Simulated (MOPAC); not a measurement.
# Frequency calculation of SnH₂Cl₂

SnH₂Cl₂, computed with PM6-D3, closed shell, dispersion D3 (MOPAC 23.2.5).

The geometry was optimised with PM6-D3.

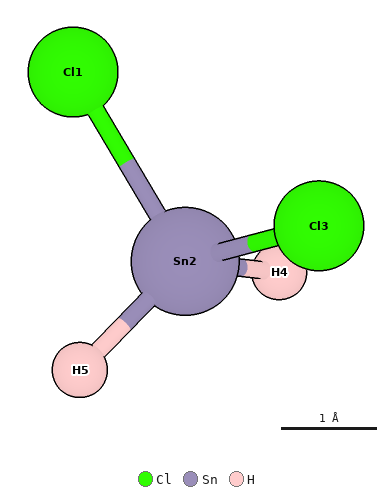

**Figure 1.** The structure as given in the input (ball-and-stick view, seen at a tilt; atoms are numbered from 1 in the order of the input). Sticks mark near contacts. Bond lengths as drawn: Cl–Sn 2.35 Å and H–Sn 1.69 Å.

Results in brief

| quantity | value |
| --- | --- |
| outcome | converged |
| heat of formation | −40.35 kcal/mol |
| basis functions | 24 |
| zero-point energy | 0.018035 hartree |
| wavenumbers, lowest and highest | 107 and 2493 cm⁻¹ |
| hardware | 1 thread of AMD EPYC (Zen 3), 16 GiB of memory available, shared host |
| peak memory | 0.069 GiB |

Notes

MOPAC's energies along a path are heats of formation.

The input (run.mop)
```
PM6-D3 THERMO(298,398,100) FORCE AUX(PRECISION=9) THREADS=1

[Cl][SnH2][Cl]
Cl -1.812435 1 -0.314510 1 1.189740 1
Sn 0.228235 1 -0.116423 1 0.041489 1
Cl -0.259993 1 1.300112 1 -1.768815 1
H 0.544214 1 -1.633997 1 -0.620922 1
H 1.255783 1 0.753898 1 1.055561 1
```

Launch command:
```bash
mopac run.mop
```

The program's output
```
MOPAC v23.2.5
PM6-D3 CALCULATION RESULTS

 *  PM6-D3     - CORRECT DISPERSION USING D3 METHOD
 *  FORCE      - FORCE CALCULATION SPECIFIED
 *  THREADS=1  - MULTI-THREADING NOT USED
 *  AUX        - OUTPUT AUXILIARY INFORMATION
 *  THERMO     - THERMODYNAMIC QUANTITIES TO BE CALCULATED
PM6-D3 THERMO(298,398,100) FORCE AUX(PRECISION=9) THREADS=1

 [Cl][SnH2][Cl]
   ATOM   CHEMICAL          X               Y               Z
  NUMBER   SYMBOL      (ANGSTROMS)     (ANGSTROMS)     (ANGSTROMS)

     1      Cl         -1.81243500  *  -0.31451000  *   1.18974000  *
     2      Sn          0.22823500  *  -0.11642300  *   0.04148900  *
     3      Cl         -0.25999300  *   1.30011200  *  -1.76881500  *
     4       H          0.54421400  *  -1.63399700  *  -0.62092200  *
     5       H          1.25578300  *   0.75389800  *   1.05556100  *

          CARTESIAN COORDINATES

    NO.       ATOM           X           Y           Z

     1        Cl         -1.8124     -0.3145      1.1897
     2        Sn          0.2282     -0.1164      0.0415
     3        Cl         -0.2600      1.3001     -1.7688
     4         H          0.5442     -1.6340     -0.6209
     5         H          1.2558      0.7539      1.0556

           Empirical Formula: H2 Cl2 Sn  =     5 atoms

      MOLECULAR POINT GROUP   :   C2v

      RHF CALCULATION, NO. OF DOUBLY OCCUPIED LEVELS = 10

          HEAT OF FORMATION =     -40.354790 KCALS/MOLE

          CARTESIAN COORDINATE DERIVATIVES

   NUMBER  ATOM         X            Y            Z

     1      Cl     -0.000383     0.000627    -0.000180
     2      Sn     -0.007043     0.000308     0.000134
     3      Cl      0.001052     0.004137     0.000830
     4       H      0.003008    -0.003324    -0.006670
     5       H      0.003366    -0.001748     0.005886

 DIPOLE           X         Y         Z       TOTAL
 POINT-CHG.     3.561    -4.582    -0.000     5.803
 HYBRID        -0.632     0.813    -0.000     1.030
 SUM            2.929    -3.769    -0.000     4.773

          GRADIENT NORM =   0.01352

          MOLECULAR WEIGHT =  191.61

          ROTATIONAL CONSTANTS IN CM(-1)

          A =    0.16815205   B =    0.06779900   C =    0.04960995

           PRINCIPAL MOMENTS OF INERTIA IN UNITS OF 10**(-40)*GRAM-CM**2

          A =      166.4729   B =      412.8786   C =      564.2568

          ORIENTATION OF MOLECULE IN FORCE CALCULATION

    NO.       ATOM         X         Y         Z

     1         Cl      -2.0274   -0.4150   -0.0000
     2         Sn       0.3225   -0.4150   -0.0000
     3         Cl       0.9025    1.8622   -0.0000
     4          H       0.7927   -1.0199   -1.5016
     5          H       0.7927   -1.0198    1.5016

    FIRST DERIVATIVES WILL BE USED IN THE CALCULATION OF SECOND DERIVATIVES

          ESTIMATED TIME TO COMPLETE CALCULATION =        0.23 SECONDS

    FOR POINT-GROUP C2v  THERE ARE   4 UNIQUE SYMMETRY FUNCTIONS.

 STEP:   1 TIME =     0.00 SECS, INTEGRAL =      0.00 TIME LEFT: 172799.99
 STEP:   2 TIME =     0.00 SECS, INTEGRAL =      0.00 TIME LEFT: 172799.99
 STEP:   3 TIME =     0.00 SECS, INTEGRAL =      0.00 TIME LEFT: 172799.99
 STEP:   4 TIME =     0.00 SECS, INTEGRAL =      0.00 TIME LEFT: 172799.99
 STEP:   5 TIME =     0.01 SECS, INTEGRAL =      0.01 TIME LEFT: 172799.98
 STEP:   6 TIME =     0.00 SECS, INTEGRAL =      0.01 TIME LEFT: 172799.98
 STEP:   7                       INTEGRAL =      0.01 TIME LEFT: 172799.98
 STEP:   8                       INTEGRAL =      0.01 TIME LEFT: 172799.98
 STEP:   9                       INTEGRAL =      0.01 TIME LEFT: 172799.98
 STEP:  10 TIME =     0.01 SECS, INTEGRAL =      0.02 TIME LEFT: 172799.98
 STEP:  11 TIME =     0.01 SECS, INTEGRAL =      0.02 TIME LEFT: 172799.97
 STEP:  12 TIME =     0.00 SECS, INTEGRAL =      0.02 TIME LEFT: 172799.97
 STEP:  13                       INTEGRAL =      0.02 TIME LEFT: 172799.97
 STEP:  14                       INTEGRAL =      0.02 TIME LEFT: 172799.97
 STEP:  15                       INTEGRAL =      0.02 TIME LEFT: 172799.97

(To convert to Hartree/Bohr^2, multiply by (10^(-21) x N x a0^2)/(4.184 x 627.51) =  0.0642)

           FORCE MATRIX IN MILLIDYNES/ANGSTROM

                 Cl  1      Sn  2      Cl  3       H  4       H  5
 ------------------------------------------------------------------
    Cl    1   2.212803
    Sn    2   1.960274   7.483245
    Cl    3   0.159223   1.959967   2.212803
     H    4   0.121748   3.581770   0.121960   3.624261
     H    5   0.121810   3.581720   0.121903   0.105950   3.624261

          HEAT OF FORMATION =     -40.354790 KCALS/MOLE

          ZERO POINT ENERGY      11.317 KCAL/MOL

           NORMAL COORDINATE ANALYSIS (Total motion = 1 Angstrom)

   Root No.       1         2         3         4         5         6         7         8

                 1 A1      1 B2      2 A1      1 B1      1 A2      2 B2      3 A1      4 A1

                 106.7     360.7     364.9     389.2     470.1     596.2     672.9    2462.3

           1   -0.0717    0.2701    0.3483    0.0000    0.0000   -0.0119    0.0060   -0.0002
           2   -0.3126    0.0015    0.0012   -0.0000   -0.0000    0.0045    0.0001    0.0000
           3    0.0000   -0.0000   -0.0000   -0.0159   -0.0112   -0.0000    0.0000    0.0000
           4   -0.0731   -0.1033   -0.0784    0.0000    0.0000   -0.0034    0.0032   -0.0023
           5    0.0941   -0.0803    0.1009    0.0000    0.0000   -0.0026   -0.0041    0.0030
           6   -0.0000   -0.0000   -0.0000    0.0130   -0.0000   -0.0000    0.0000    0.0000
           7    0.3206    0.0682   -0.0872   -0.0000   -0.0000    0.0014   -0.0015    0.0000
           8   -0.0077    0.2614   -0.3373    0.0000    0.0000   -0.0126   -0.0058    0.0002
           9    0.0000    0.0000    0.0000   -0.0159    0.0112    0.0000   -0.0000   -0.0000
          10   -0.0735    0.1299    0.0237   -0.2633   -0.3859    0.3831   -0.2683    0.1382
          11    0.0945    0.1009   -0.0304    0.3387   -0.2999    0.2977    0.3451   -0.1778
          12   -0.0013    0.0000    0.0788   -0.2099   -0.0000    0.0000   -0.2244   -0.4441
          13   -0.0735    0.1299    0.0237    0.2633    0.3859    0.3831   -0.2683    0.1382
          14    0.0945    0.1009   -0.0304   -0.3387    0.2999    0.2977    0.3451   -0.1778
          15    0.0013    0.0000   -0.0788   -0.2099    0.0000    0.0000    0.2244    0.4441

   Root No.       9

                 2 B1

                2493.3

           1    0.0000
           2   -0.0000
           3   -0.0001
           4    0.0000
           5    0.0000
           6   -0.0074
           7   -0.0000
           8    0.0000
           9   -0.0001
          10   -0.1403
          11    0.1805
          12    0.4404
          13    0.1403
          14   -0.1805
          15    0.4404

           MASS-WEIGHTED COORDINATE ANALYSIS (NORMAL COORDINATES)

   Root No.       1         2         3         4         5         6         7         8

                 1 A1      1 B2      2 A1      1 B1      1 A2      2 B2      3 A1      4 A1

                 106.7     360.7     364.9     389.2     470.1     596.2     672.9    2462.3

           1   -0.1422    0.5970    0.6383    0.0000    0.0000   -0.1013    0.0512   -0.0013
           2   -0.6202    0.0034    0.0023   -0.0000   -0.0000    0.0383    0.0005    0.0002
           3    0.0000   -0.0000   -0.0000   -0.1339   -0.0956   -0.0000    0.0000    0.0000
           4   -0.2654   -0.4175   -0.2629    0.0000    0.0000   -0.0527    0.0499   -0.0354
           5    0.3415   -0.3245    0.3383    0.0000    0.0000   -0.0410   -0.0642    0.0456
           6   -0.0000   -0.0000   -0.0000    0.2014   -0.0000   -0.0000    0.0000    0.0000
           7    0.6361    0.1506   -0.1598   -0.0000   -0.0000    0.0121   -0.0131    0.0001
           8   -0.0153    0.5777   -0.6180    0.0000    0.0000   -0.1077   -0.0495    0.0013
           9    0.0000    0.0000    0.0000   -0.1339    0.0956    0.0000   -0.0000   -0.0000
          10   -0.0246    0.0484    0.0073   -0.3746   -0.5532    0.5505   -0.3838    0.1959
          11    0.0316    0.0376   -0.0094    0.4820   -0.4299    0.4278    0.4937   -0.2521
          12   -0.0004    0.0000    0.0244   -0.2986   -0.0000    0.0000   -0.3210   -0.6296
          13   -0.0246    0.0484    0.0073    0.3746    0.5532    0.5505   -0.3838    0.1959
          14    0.0316    0.0376   -0.0094   -0.4820    0.4299    0.4278    0.4937   -0.2521
          15    0.0004    0.0000   -0.0244   -0.2986    0.0000    0.0000    0.3210    0.6296

   Root No.       9

                 2 B1

                2493.3

           1    0.0000
           2   -0.0000
           3   -0.0010
           4    0.0000
           5    0.0000
           6   -0.1139
           7   -0.0000
           8    0.0000
           9   -0.0010
          10   -0.1986
          11    0.2555
          12    0.6235
          13    0.1986
          14   -0.2555
          15    0.6235

          DESCRIPTION OF VIBRATIONS

 VIBRATION          1    1A1         ATOM PAIR     ENERGY CONTRIBUTION    RADIAL
 FREQUENCY           106.71         Cl1 -- Sn2         +30.3% ( 97.3%)      1.6%
 TRANSITION DIPOLE   1.3474         Sn2 -- Cl3         +30.3% ( 97.3%)      1.6%
 TRAVEL (Ang.)       0.2001         Sn2 -- H 4         +19.7% ( 78.6%)     20.7%
 REDUCED MASS       15.7760         Sn2 -- H 5         +19.7% ( 78.6%)     20.7%
 EFFECTIVE MASS     96.6986
 FORCE CONSTANT      0.1058

 VIBRATION          2    1B2         ATOM PAIR     ENERGY CONTRIBUTION    RADIAL
 FREQUENCY           360.73         Cl1 -- Sn2         +42.4% ( 74.8%)     90.5%
 TRANSITION DIPOLE   5.0205         Sn2 -- Cl3         +42.4% ( 74.8%)     90.5%
 TRAVEL (Ang.)       0.1011         Sn2 -- H 5          +7.6% ( 31.6%)      0.0%
 REDUCED MASS       18.2888         Sn2 -- H 4          +7.6% ( 31.6%)      0.0%
 EFFECTIVE MASS     53.4388
 FORCE CONSTANT      1.4022

 VIBRATION          3    2A1         ATOM PAIR     ENERGY CONTRIBUTION    RADIAL
 FREQUENCY           364.87         Cl1 -- Sn2         +44.9% ( 72.7%)     87.8%
 TRANSITION DIPOLE   3.1570         Sn2 -- Cl3         +44.9% ( 72.7%)     87.8%
 TRAVEL (Ang.)       0.1082         Sn2 -- H 4          +5.1% ( 24.4%)     16.4%
 REDUCED MASS       15.7725         Sn2 -- H 5          +5.1% ( 24.4%)     16.4%
 EFFECTIVE MASS     49.5943
 FORCE CONSTANT      1.2372

 VIBRATION          4    1B1         ATOM PAIR     ENERGY CONTRIBUTION    RADIAL
 FREQUENCY           389.25         Sn2 -- H 4         +48.7% ( 97.0%)      4.5%
 TRANSITION DIPOLE   0.4072         Sn2 -- H 5         +48.7% ( 97.0%)      4.5%
 TRAVEL (Ang.)       0.5170         Cl1 -- Sn2          +1.3% ( 15.8%)      0.0%
 REDUCED MASS        0.6480         Sn2 -- Cl3          +1.3% ( 15.8%)      0.0%
 EFFECTIVE MASS      4.5989
 FORCE CONSTANT      0.0578

 VIBRATION          5    1A2         ATOM PAIR     ENERGY CONTRIBUTION    RADIAL
 FREQUENCY           470.11         Sn2 -- H 5         +50.0% ( 79.1%)      0.0%
 TRANSITION DIPOLE   0.0000         Sn2 -- H 4         +50.0% ( 79.1%)      0.0%
 TRAVEL (Ang.)       0.5402
 REDUCED MASS        0.4916
 EFFECTIVE MASS      1.1987
 FORCE CONSTANT      0.0640

 VIBRATION          6    2B2         ATOM PAIR     ENERGY CONTRIBUTION    RADIAL
 FREQUENCY           596.23         Sn2 -- H 4         +49.7% ( 62.5%)      0.0%
 TRANSITION DIPOLE   0.9001         Sn2 -- H 5         +49.7% ( 62.5%)      0.0%
 TRAVEL (Ang.)       0.4813         Cl1 -- Sn2          +0.3% (  4.6%)     27.4%
 REDUCED MASS        0.4883         Sn2 -- Cl3          +0.3% (  4.6%)     27.4%
 EFFECTIVE MASS      1.3785
 FORCE CONSTANT      0.1023

 VIBRATION          7    3A1         ATOM PAIR     ENERGY CONTRIBUTION    RADIAL
 FREQUENCY           672.91         Sn2 -- H 5         +49.9% ( 57.3%)      0.2%
 TRANSITION DIPOLE   0.7183         Sn2 -- H 4         +49.9% ( 57.3%)      0.2%
 TRAVEL (Ang.)       0.4487         Cl1 -- Sn2          +0.1% (  2.7%)      0.0%
 REDUCED MASS        0.4977         Sn2 -- Cl3          +0.1% (  2.7%)      0.0%
 EFFECTIVE MASS      1.2342
 FORCE CONSTANT      0.1328

 VIBRATION          8    4A1         ATOM PAIR     ENERGY CONTRIBUTION    RADIAL
 FREQUENCY          2462.34         Sn2 -- H 4         +50.0% ( 71.0%)     99.5%
 TRANSITION DIPOLE   0.1176         Sn2 -- H 5         +50.0% ( 71.0%)     99.5%
 TRAVEL (Ang.)       0.2336
 REDUCED MASS        0.5019
 EFFECTIVE MASS      1.0768
 FORCE CONSTANT      1.7930

 VIBRATION          9    2B1         ATOM PAIR     ENERGY CONTRIBUTION    RADIAL
 FREQUENCY          2493.32         Sn2 -- H 5         +50.0% ( 70.5%)     99.7%
 TRANSITION DIPOLE   0.1553         Sn2 -- H 4         +50.0% ( 70.5%)     99.7%
 TRAVEL (Ang.)       0.2301
 REDUCED MASS        0.5109
 EFFECTIVE MASS      1.2831
 FORCE CONSTANT      1.8714

      SYMMETRY NUMBER FOR POINT-GROUP C2v =  2

          SYSTEM IS A GROUND STATE

 [Cl][SnH2][Cl]

          MOLECULE IS NOT LINEAR

          THERE ARE  9 GENUINE VIBRATIONS IN THIS SYSTEM
          THIS THERMODYNAMICS CALCULATION IS LIMITED TO
          MOLECULES WHICH HAVE NO INTERNAL ROTATIONS

                    CALCULATED THERMODYNAMIC PROPERTIES
                                          *
   TEMP. (K)   PARTITION FUNCTION   H.O.F.    ENTHALPY  HEAT CAPACITY ENTROPY
                                   KCAL/MOL   CAL/MOLE    CAL/K/MOL  CAL/K/MOL

 298.00  VIB.     0.5276D+01                  1422.9433     9.7735     8.0799
         ROT.     0.1111D+06                   888.2803     2.9808    26.0681
         INT.     0.5860D+06                  2311.2236    12.7543    34.1480
         TRA.     0.2564D+28                  1480.4672     4.9680    41.6542
         TOT.                      -40.355    3791.6908    17.7223    75.8023

 298.00  VIB.     0.5276D+01                  1422.9433     9.7735     8.0799
         ROT.     0.1111D+06                   888.2803     2.9808    26.0681
         INT.     0.5860D+06                  2311.2236    12.7543    34.1480
         TRA.     0.2564D+28                  1480.4672     4.9680    41.6542
         TOT.                      -40.355    3791.6908    17.7223    75.8023

 398.00  VIB.     0.1176D+02                  2485.0568    11.3238    11.1424
         ROT.     0.1714D+06                  1186.3609     2.9808    26.9307
         INT.     0.2017D+07                  3671.4177    14.3046    38.0731
         TRA.     0.3958D+28                  1977.2682     4.9680    43.0917
         TOT.                      -38.498    5648.6859    19.2727    81.1649

   *: NOTE: HEATS OF FORMATION ARE RELATIVE TO THE
            ELEMENTS IN THEIR STANDARD STATE AT 298K
              (=  Standard Enthalpy of Formation).

            Hvib:  Zero-point energy is not included.
                   frequencies of less than zero cm-1 are not included.
            Hrot = (3/2)RT
            Htra = (3/2)RT + pV = (5/2)RT

            Heat capacity is Cp, not Cv

           FORCE CONSTANT IN CARTESIAN COORDINATES (Millidynes/A)

    ATOM   CHEMICAL       X               Y               Z
   NUMBER   SYMBOL  FORCE CONSTANT  FORCE CONSTANT  FORCE CONSTANT

      1      Cl        2.208006        0.102483        0.099965
      2      Sn        2.966956        3.170682        6.069130
      3      Cl        0.231630        2.078859        0.099965
      4       H        0.440337        0.619277        2.898268
      5       H        0.440336        0.619280        2.898265

 *                    *
 * JOB ENDED NORMALLY *
 *                    *

 TOTAL JOB TIME:             0.09 SECONDS

 == MOPAC DONE ==
```

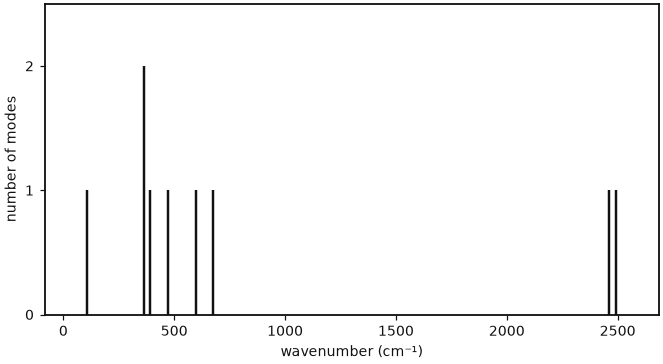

**Figure 2.** Harmonic vibrational wavenumbers from the force constants; neighbouring modes closer than 11 cm⁻¹ are counted in one stick. 9 modes from 107 to 2493 cm⁻¹, none imaginary.
